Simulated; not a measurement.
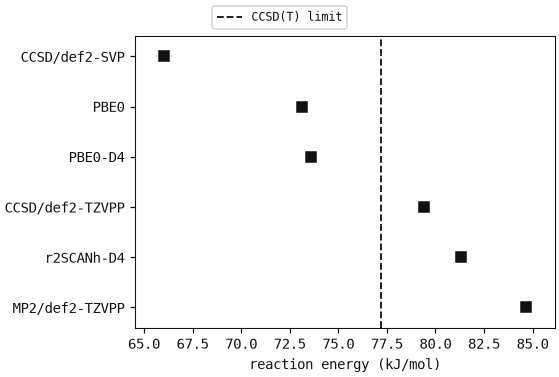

Electronic reaction energy of Si₂NH₄Cl (Cl[SiH]1N[SiH2]1) + ZnH₂ ([ZnH2]) → ZnSi₂NH₅ ([ZnH][SiH]1N[SiH2]1) + HCl (Cl) (SMILES in brackets) at several levels (functionals in def2-TZVPP unless a basis is named), isolated molecules at PBE0-D4 triple-zeta geometries, minima by their frequencies, no zero-point or thermal terms. The line is frozen-core CCSD(T) at the basis limit (MP2 extrapolated from triple and quadruple zeta, plus CCSD(T) less MP2 in a smaller set). Choice of cores on heavy atoms: Zn/Cu 3s3p. No dispersion term is added to PBE0. The distance of CCSD/def2-SVP, CCSD/def2-TZVPP and MP2/def2-TZVPP to the limit includes basis error.

**Which level comes closest to the line (CCSD(T) limit), and which misses most?**

Closest CCSD/def2-TZVPP (79.4 kJ/mol), against 77.2 kJ/mol; farthest CCSD/def2-SVP (66.0 kJ/mol).

**Give the values.**

```csv
level,kJ/mol,less CCSD(T) limit
CCSD/def2-SVP,66.0,−11.2
PBE0,73.1,−4.1
PBE0-D4,73.6,−3.6
CCSD/def2-TZVPP,79.4,2.2
r2SCANh-D4,81.3,4.1
MP2/def2-TZVPP,84.7,7.5
CCSD(T) limit,77.2,0.0
```

Note: no scalar relativity up to krypton.
